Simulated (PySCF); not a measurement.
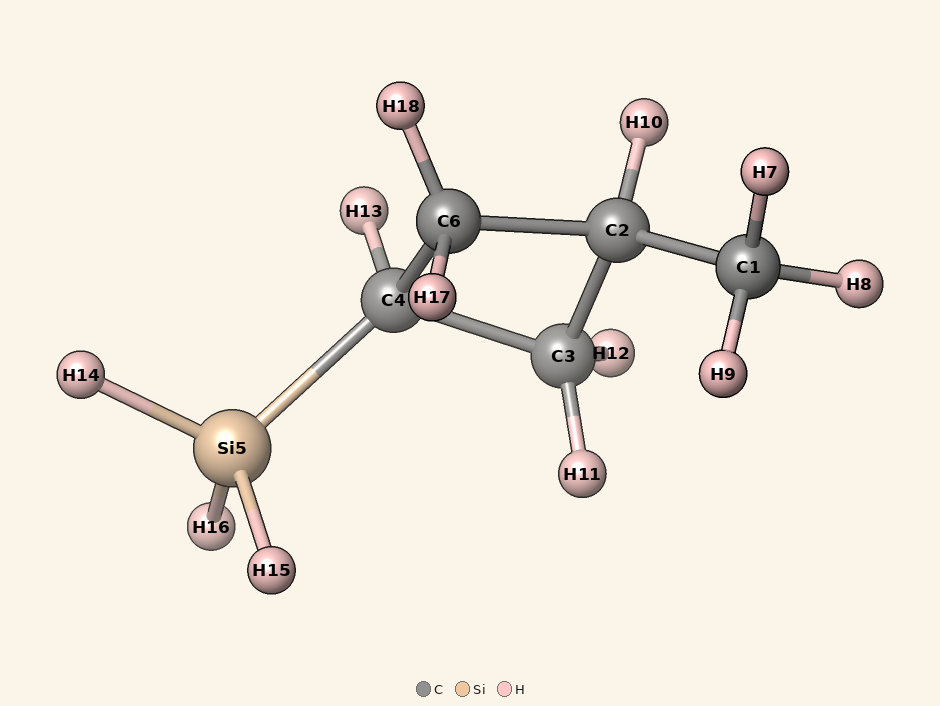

Distant atoms are faded towards the background colour. The computed structure is the end point of a PBE0-D3(BJ)/def2-SVP optimisation. No frequency run is at hand to confirm it as a minimum.

How is the 4-membered ring C2–C3–C4–C6 puckered?

It is puckered (butterfly). The Cremer–Pople amplitude Q is 0.25 Å.

Give the torsion angles round the ring, beginning with the bond from its second to its third atom.

−19°, 19°, −19°, 19°.

Timing: the PBE0-D3(BJ)/def2-SVP geometry optimisation behind this (18 atoms in its input) took 91 s on one thread of Arm Neoverse V1, with a peak memory of 0.61 GiB. The host was shared, so the time is rough.
